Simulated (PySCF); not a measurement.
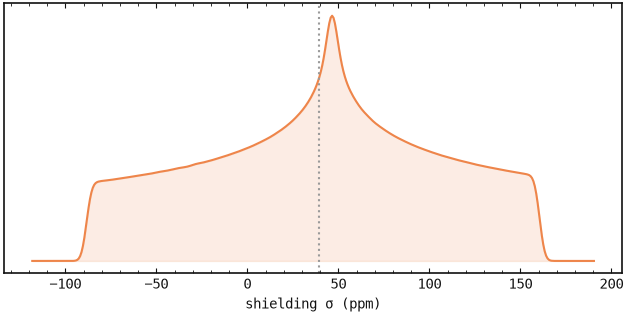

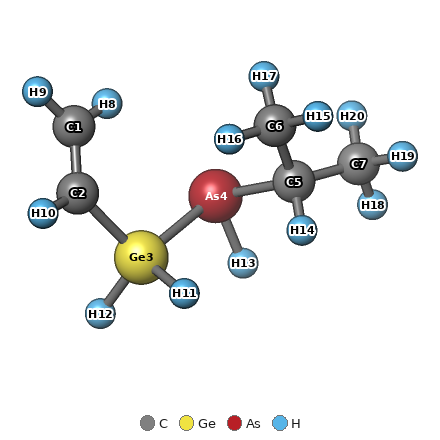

Static powder pattern (¹³C) from GIAO shielding tensors of C₅H₁₃AsGe, SMILES C=[CH][GeH2][AsH]C(C)C, singlet, ωB97X-D/pcSseg-1 with PySCF 2.14.0, at a PBE0-D3(BJ)/def2-SVP geometry (no frequency check); absolute shielding, one fixed geometry of the isolated molecule without any motion, no dipolar terms. The dotted line is the isotropic value; skew is 3(σiso − σ22)/span.

The pattern belongs to C1. Give the principal values, span and skew.

Answer. C1: σ11, σ22, σ33 = −88, 47, 160 ppm, isotropic 40, span 249 ppm, skew −0.08.

Note: relativity, spin-orbit coupling included, is left out, which matters for Ge and As nuclei and their neighbours; one conformer of a flexible molecule.

Run time: the wB97X-D/pcSseg-1 NMR shielding run behind this (20 atoms in its input) took 2.2 min of wall time on one thread of Arm Neoverse N1, with a peak memory of 1.3 GiB. The host was shared, so the time is rough.
